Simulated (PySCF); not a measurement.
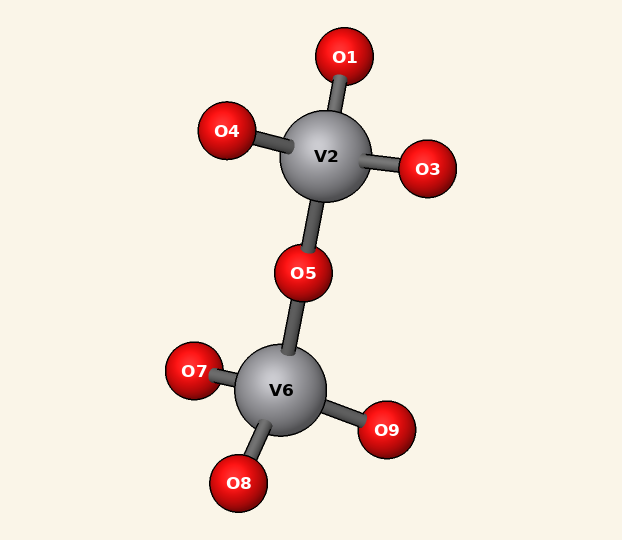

The questions are on Mulliken charges. The species has charge −4 and is a spin singlet. The geometry was computed by an optimisation with PBE0-D3(BJ)/def2-SVP. No frequency run is at hand to confirm it as a minimum. Level of theory: PBE0/pcSseg-1 in chloroform (IEF-PCM) (PySCF 2.14.0).

Give the Mulliken charges atom by atom.

```
atom  value (e)
  O1      −0.86
  V2       1.07
  O3      −0.86
  O4      −0.86
  O5      −0.98
  V6       1.07
  O7      −0.86
  O8      −0.86
  O9      −0.86
```

Mulliken values depend strongly on the basis set and can even reverse the polarity of a bond.

The PBE0/pcSseg-1 NMR shielding run behind this (9 atoms in its input) took 60 s of wall time on one thread of Intel Xeon Platinum 8259CL, with a peak memory of 1 GiB. The host was shared with other jobs, which can slow a run.
